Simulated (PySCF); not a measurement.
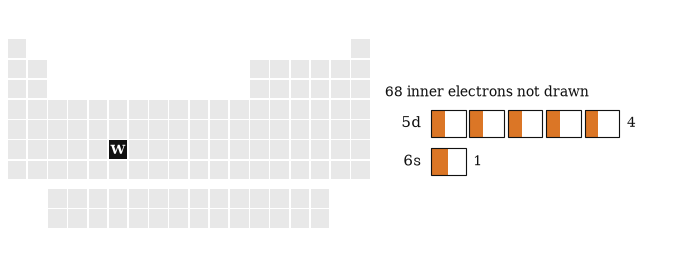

Fig. 1: Left, the place of tungsten in the periodic table; right, the outer shells of the nominal configuration: a box for each of the 2l + 1 orbitals, shaded by the share of the shell that is filled, with the electron count at the right.

Atomic calculation, with input and output: W⁺

System: W⁺, configuration 1s2 2s2 2p6 3s2 3p6 3d10 4s2 4p6 4d10 4f14 5s2 5p6 5d4 6s1, multiplicity 6.
Method: unrestricted r2SCAN, aug-cc-pVTZ-PP with ECP60, scalar-relativistic core potential (PySCF).

### Input
```python
from pyscf import gto, scf, dft, mp, cc
mol = gto.M(atom="W 0 0 0", charge=1, spin=5, symmetry="D2h",
            basis="aug-cc-pVTZ-PP",
            ecp="aug-cc-pVTZ-PP")
mf = dft.UKS(mol, xc="R2SCAN")
mf.irrep_nelec = {'Ag': (3, 1), 'B1g': (1, 0), 'B2g': (1, 0), 'B3g': (1, 0), 'B1u': (1, 1), 'B2u': (1, 1), 'B3u': (1, 1)}
mf.kernel()
```

The script is an equivalent of what the driver set up; the driver started from orbitals of its own, so the log can be shorter than this script's would be, and it computed the properties (radii, ⟨L²⟩, response) afterwards. It held the occupations shell by shell, which the script's counts by irreducible representation don't always enforce.

Hardware: 1 CPU thread, shared host.

### The program's output (extracts)
```
damping factor = 0
level_shift factor = 0
DIIS = <class 'pyscf.scf.diis.CDIIS'>
diis_start_cycle = 1
diis_space = 10
diis_damp = 0
SCF conv_tol = 1e-09
SCF conv_tol_grad = None
number electrons alpha = 9  beta = 4
XC functionals = R2SCAN
    J. W. Furness, A. D. Kaplan, J. Ning, J. P. Perdew, and J. Sun.,  J. Phys. Chem. Lett. 11, 8208-8215 (2020)
    J. W. Furness, A. D. Kaplan, J. Ning, J. P. Perdew, and J. Sun.,  J. Phys. Chem. Lett. 11, 9248-9248 (2020)
    J. W. Furness, A. D. Kaplan, J. Ning, J. P. Perdew, and J. Sun.,  J. Phys. Chem. Lett. 11, 8208-8215 (2020)
    J. W. Furness, A. D. Kaplan, J. Ning, J. P. Perdew, and J. Sun.,  J. Phys. Chem. Lett. 11, 9248-9248 (2020)
cycle= 1 E= -67.0480957807755  delta_E= -0.00599  |g|= 0.0174  |ddm|= 0.125
cycle= 2 E= -67.048189210044  delta_E= -9.34e-05  |g|= 0.00783  |ddm|= 0.0326
cycle= 3 E= -67.0482129367558  delta_E= -2.37e-05  |g|= 0.00143  |ddm|= 0.0105
cycle= 4 E= -67.0482138100616  delta_E= -8.73e-07  |g|= 0.000118  |ddm|= 0.00159
cycle= 5 E= -67.0482138165584  delta_E= -6.5e-09  |g|= 5.68e-06  |ddm|= 0.000233
cycle= 6 E= -67.0482138165784  delta_E= -2e-11  |g|= 7.21e-07  |ddm|= 7.99e-06
converged SCF energy = -67.0482138165784  <S^2> = 8.7520529  2S+1 = 6.0006843
```

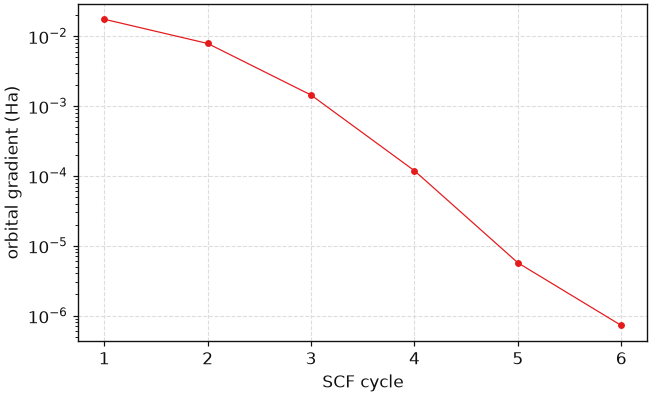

Fig. 2: Convergence: orbital gradient against the SCF cycle. The residual falls at every step. It goes from 0.017 to 7.2×10⁻⁷ in 6 steps.

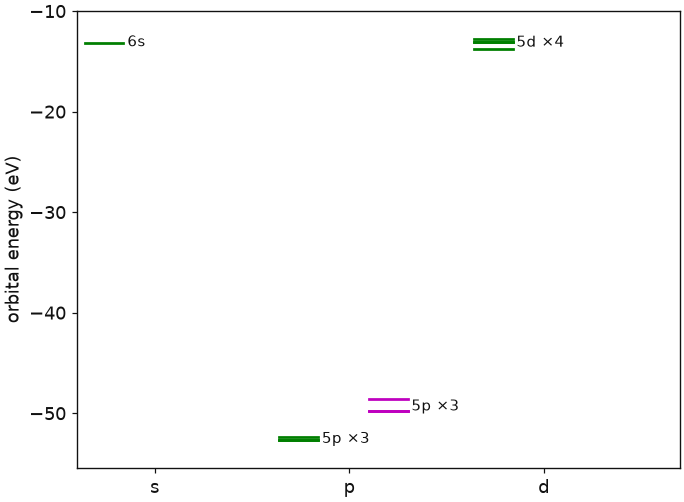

Fig. 3: Orbital energies of the mean field, from the top down to −52.7 eV, by angular momentum, α spin at the left of each column and β at the right; ×n counts the orbitals under one label. The highest filled orbital is 5d α at −12.8 eV, the lowest empty one d α at −12.3 eV.

### Key numbers

```
                                                quantity                    value
                                                 outcome                converged
total energy (valence electrons, under a core potential)       −67.048214 hartree
                                                    ⟨S²⟩                    8.752
                                                    ⟨L²⟩                     6.01
                                          SCF iterations                        6
                                                CPU time  4.8 s (integrals apart)
```
